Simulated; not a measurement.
C2H2P− (SMILES C#C[PH-]): methods side by side

The species is C2H2P− (5 atoms), meant as a singlet with charge -1. As SMILES, `C#C[PH-]`. The coordinates come from a GFN2-xTB relaxation.

```xyz
5

C    -1.1107   -0.6085   -0.0011
C     0.0255   -0.1991    0.0753
P     1.6912    0.2305    0.2714
H    -2.1126   -0.9174   -0.1007
H     1.5066    1.4946   -0.2449
```

Quantity: the energy change with the P3–H5 bond stretched from 1.378 to 2.756 Å, in eV. The values are calculated.

| level | kind | program | value (eV) | less FCI/STO-3G | CPU time (all runs) |
| --- | --- | --- | --- | --- | --- |
| SVWN5/STO-3G (restricted) | LDA | unnamed code | 4.30 | +0.37 | 1.5 s |
| PBE/STO-3G (restricted) | GGA | unnamed code | 3.97 | +0.04 | 2.3 s |
| r2SCAN/STO-3G (restricted) | meta-GGA | unnamed code | 4.25 | +0.32 | 5.3 s |
| BHLYP/STO-3G (restricted) | global hybrid | unnamed code | 5.04 | +1.11 | 2.3 s |
| r2SCAN0/STO-3G (restricted) | hybrid meta-GGA | unnamed code | 4.79 | +0.86 | 5.5 s |
| HSE06/STO-3G (restricted) | range-separated hybrid | unnamed code | 4.61 | +0.68 | 2.8 s |
| B2PLYP/STO-3G (restricted) | double hybrid | unnamed code | 4.45 | +0.52 | 3.2 s |
| MP2/STO-3G (restricted) | perturbation theory | unnamed code | 4.85 | +0.92 | 0.32 s |
| CCSDT/STO-3G (restricted) | coupled cluster or CI | unnamed code | 3.93 | 0.00 | 0.93 s |
| FCI/STO-3G | exact in the basis | unnamed code | 3.93 | 0.00 | 2.3 min |

FCI/STO-3G is exact within its basis and frozen core, so for wave-function methods in that basis the difference is their error; functionals converge differently with the basis, so for them it is only a difference. Sets without diffuse functions describe the anion poorly. The first shape isn't each level's own minimum. The values span 3.93 to 5.04 eV. All rows use very small basis sets, so even the best lies far from the true value. CPU times are rough (shared hosts): they show what a rung costs within a factor of a few.

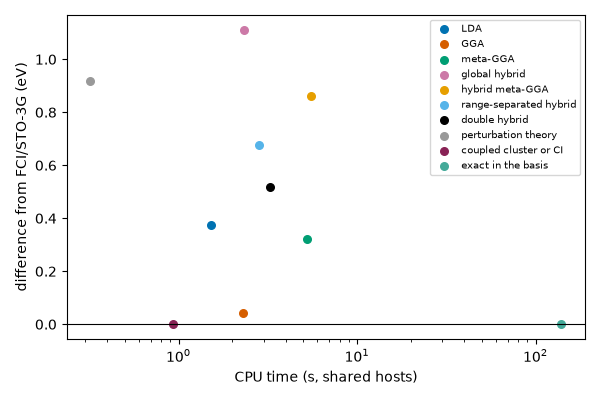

Difference from FCI/STO-3G against processor time, one point a level.

Hardware for the timed runs behind this: one thread of Arm Neoverse V1. The machines were shared, and the program was a development build.
